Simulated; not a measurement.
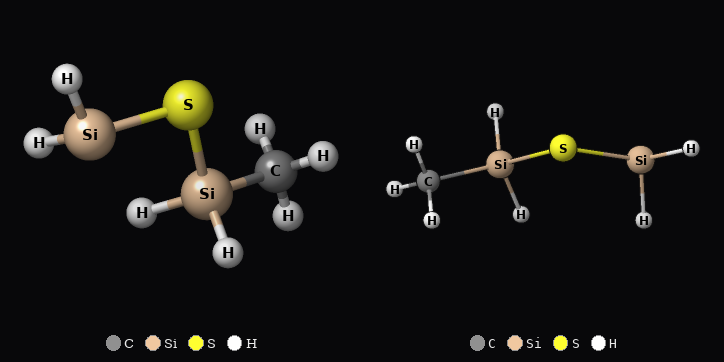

Two views of one molecule.

State: neutral, doublet. The geometry was computed by an optimisation with PBE0-D4/def2-TZVP.

Count the atoms of each element.

Answer. CH7SSi2, 11 atoms: 1 carbon, 7 hydrogen, 1 sulfur and 2 silicon.

Which point group does it belong to?

Answer. C1.

Does it have rings?

Answer. It has no ring.

Name functional groups in it.

Answer. Among them: Si–H bond.

The parts below concern this one geometry. Atoms keep their numbers from picture to picture.

### Geometry

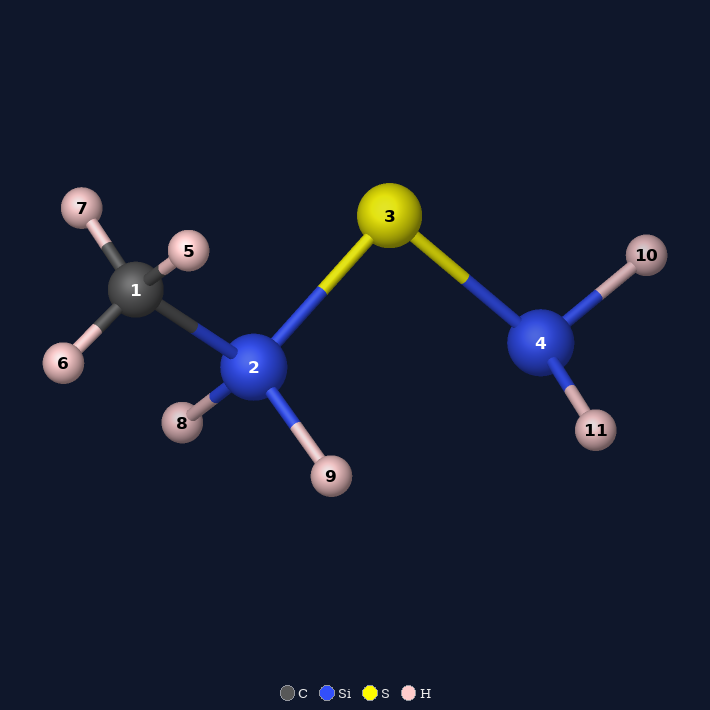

Numbered structure.

Give the bond lengths.

| bond | length (Å) | order |
| --- | --- | --- |
| C1–Si2 | 1.862 | single |
| C1–H5 | 1.092 | single |
| C1–H6 | 1.093 | single |
| C1–H7 | 1.092 | single |
| Si2–S3 | 2.150 | single |
| Si2–H8 | 1.486 | single |
| Si2–H9 | 1.488 | single |
| S3–Si4 | 2.126 | single |
| Si4–H10 | 1.488 | single |
| Si4–H11 | 1.492 | single |

### Dipole moment

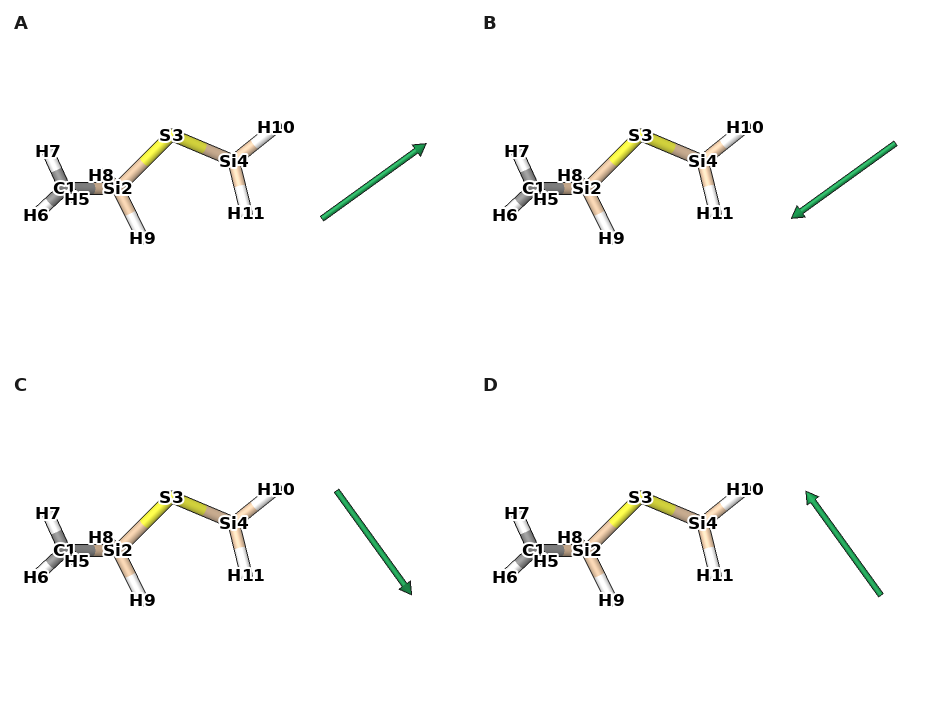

The same molecule four times, each with an arrow. Method: UKS ωB97M-V/def2-TZVPP.

Which arrow points along the dipole moment, from the negative to the positive end?

Answer. B. The dipole moment is 1.30 D; it points from the side of H10 to the side of H6 (the outermost atoms at the two ends).

### Charges

The questions are on Mulliken charges. Method: UKS PBE-D4/def2-TZVPP.

Which atom carries the highest charge (most positive or least negative)?

Answer. Si2 (0.31 e).

And the lowest?

Answer. C1 (−0.37 e).

List the Mulliken charges.

| atom | value (e) |
| --- | --- |
| C1 | −0.37 |
| Si2 | 0.31 |
| S3 | −0.25 |
| Si4 | 0.13 |
| H5 | 0.12 |
| H6 | 0.11 |
| H7 | 0.12 |
| H8 | −0.05 |
| H9 | −0.05 |
| H10 | −0.03 |
| H11 | −0.03 |

### Vibrations

Harmonic vibrations computed with UKS PBE0-D4/def2-TZVP at a stationary point of the same level.

List the wavenumbers.

Answer. 27 modes: 28, 96, 138, 164, 194, 484, 488, 526, 626, 658, 669, 699, 749, 879, 890, 909, 956, 1276, 1445, 1449, 2174, 2211, 2217, 2222, 3054, 3139, 3147 cm⁻¹.

Mulliken values depend strongly on the basis set and can even reverse the polarity of a bond.

Wall-clock times with 11 atoms in the input: PBE-D4/def2-TZVPP single point, 7.5 s on 2 threads; wB97M-V/def2-TZVPP single point, 36 s on 2 threads; PBE0-D4/def2-TZVP relaxation, 1.7 min on one NVIDIA H100 GPU, with 2 threads; PBE0-D4/def2-TZVP vibrational analysis, 2.1 min on one NVIDIA H100 GPU, with 2 threads. They ran on 2 threads of AMD EPYC 7R13, plus one NVIDIA H100 GPU for 2 of the runs. Launch command of the longest: `dft run in.yaml --threads 2 --pin off --events-out ev --progress --plain --max-ram 32768MiB --backend cuda --devices 0, --max-vram 18GiB`. Each time covers all that its run computed. The hosts and some GPUs were shared with other jobs. The program was a development build.
